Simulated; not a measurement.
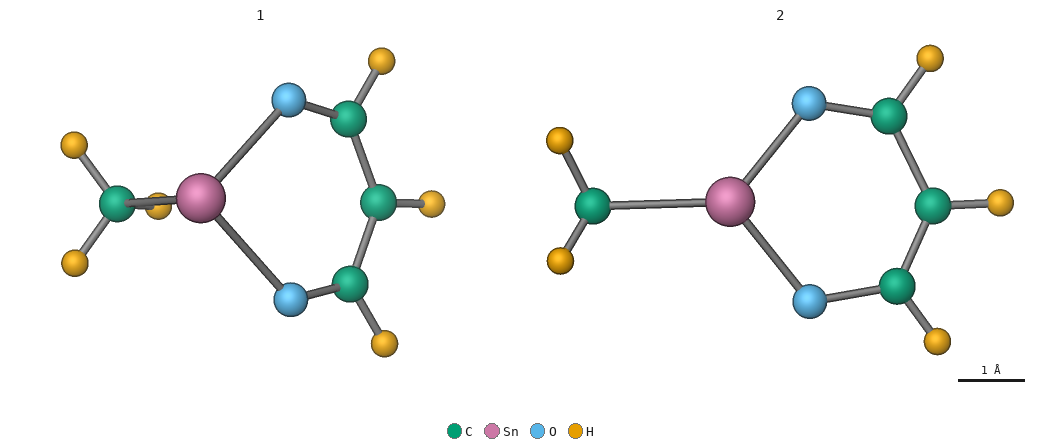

Two geometries of C4H6O2Sn (coarse preliminary run), drawn at one scale. One is the start of a relaxation, the other its converged end. A ball-and-stick model, seen face on.

Computed with RKS PBE-D4/def2-SVP. Set-up: force threshold 0.03 eV/Å; at most 200 steps.

Which geometry has the lower energy?

Structure 1 is the relaxed one. The start comes from a force field. An H atom moves most after the best rigid fit: 1.33 Å. By element the largest moves are H 1.33 Å, Sn 1.15 Å, C 0.69 Å, O 0.64 Å. Among the contacts that change: C–Sn 3.214 → 3.533 Å, O–Sn 1.969 → 2.249 Å, C–C 1.524 → 1.410 Å, C–O 1.371 → 1.275 Å. Among the angles between lasting bonds that change: C–Sn–O 123.8° → 89.6°, C–Sn–O 121.1° → 89.6°, O–Sn–O 99.4° → 85.0°. After 13 accepted moves (15 points after the start) the energy has fallen by 3.430 eV. The largest force component goes from 5.7 to 0.0054 eV/Å. The line search rejected the trial steps at points 10, 14 of the run, counted from 0.

Cost: the run behind this (13 atoms in its input) took 34 s (wall time) on 4 threads of Arm Neoverse V2. Command: `dft run in.yaml --threads 4 --pin off --events-out ev --progress --plain --max-ram 11315MiB`. The host was shared with other jobs. The program was a development build.
